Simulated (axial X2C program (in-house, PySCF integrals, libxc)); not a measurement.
HsNa⁺: relativistic diatomic calculation

HsNa⁺, single determinant with Ω = 3. Computed at this level: PBE0, two-component X2C with atomic mean-field Coulomb and Gaunt terms, Hs dyall-v2z, Na dyall-v2z (cores contracted) (axial X2C program (in-house, PySCF integrals, libxc)).

### Input
```
{"zs": [108, 11], "q": 1, "bas": ["dyall-v2z", "dyall-v2z"], "levels": ["PBE0", "HF", "B97-3", "BLYP"], "cc": false, "r0": 2.89, "npts": 10, "nst": 2, "ntry": 6}
```

The line is the task of a batch: nuclear charges, charge, bases, the levels to run, a first guess of the distance and further settings. This report covers PBE0 with spin-orbit coupling. The log is that of the reference distance 3.125 Å, started from orbitals converged before.

Hardware: 1 thread of Arm Neoverse N1, 98 GiB of memory available, shared host.

The run was one of a batch that the task file lists, launched with:
```bash
python <driver script> task.json out
```

### Log
```
two-component X2C + atomic mean field  PBE0
basis functions 204  fitting functions 1091  grid points 5087
iter        total energy     max residual
   1     -42938.568737333     1.60e-05
   2     -42938.568737344     1.08e-05
   3     -42938.568737350     4.82e-06
   4     -42938.568737351     2.86e-06
converged
one-electron -58172.40385697  Coulomb 15769.86267036  exact exchange -167.17243563  xc functional -515.43413236  nuclear repulsion 201.17200850  atomic mean-field constant -54.59299126
```

### The points of the curve

| R (Å) | E (hartree) | dipole (D; origin at the first atom, positive when the second is positive) | highest filled (eV) | lowest empty (eV) |
| --- | --- | --- | --- | --- |
| 2.719 | −42938.562661 | 9.45 | −10.54 | −7.65 |
| 2.844 | −42938.566380 | 10.07 | −10.38 | −7.51 |
| 2.938 | −42938.567891 | 10.55 | −10.27 | −7.40 |
| 3.031 | −42938.568613 | 11.04 | −10.16 | −7.30 |
| 3.125 | −42938.568737 | 11.54 | −10.05 | −7.20 |
| 3.234 | −42938.568399 | 12.14 | −9.92 | −7.09 |
| 3.344 | −42938.567670 | 12.75 | −9.80 | −6.97 |
| 3.484 | −42938.566415 | 13.54 | −9.64 | −6.83 |
| 3.656 | −42938.564654 | 14.53 | −9.46 | −6.66 |
| 3.906 | −42938.562064 | 15.97 | −9.20 | −6.56 |

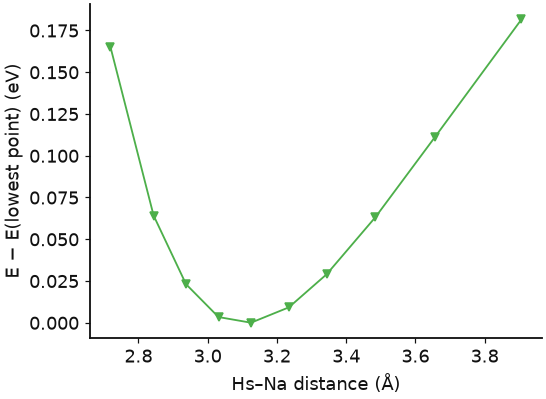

*Energy at 10 bond lengths, for one set of occupations held fixed; the line joins the points.*

A polynomial of degree 6 through 9 points gives rₑ = 3.104 Å, ωₑ = 132.1 cm⁻¹, ωₑxₑ = 1.0 cm⁻¹ and Bₑ = 0.08256 cm⁻¹. The minimum lies 0.37 eV below Hs + Na⁺, each computed as one determinant at the same level.

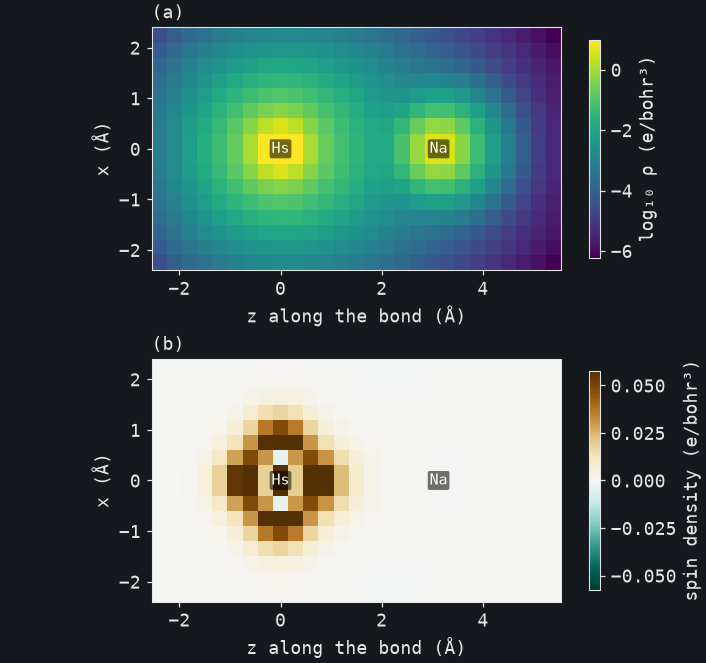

*(a) electron density on a logarithmic scale; (b) spin density, in a plane that holds the axis, at 3.12 Å, on points 0.3 Å apart (one half computed, the other mirrored); the structure near the nuclei is finer than these points.*

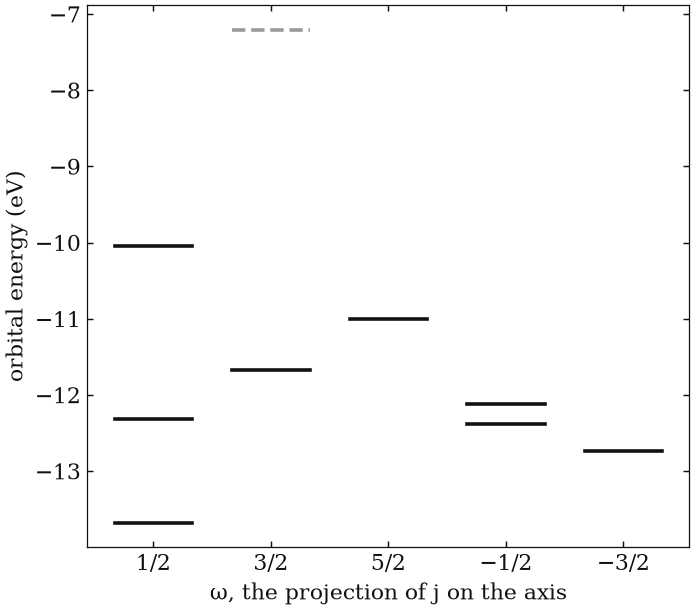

*Orbital energies near the frontier at 3.12 Å, filled (solid) and empty (dashed).*

The highest filled spinor (1/2; 97 % Hs d) lies at −10.05 eV, the lowest empty one (3/2; 99 % Hs d) at −7.20 eV.

### Key numbers

```
                 quantity                 value
                  outcome             converged
           bond length rₑ               3.104 Å
                       ωₑ            132.1 cm⁻¹
    energy at the minimum  −42938.56875 hartree
depth below the fragments               0.37 eV
                wall time                  21 s
```
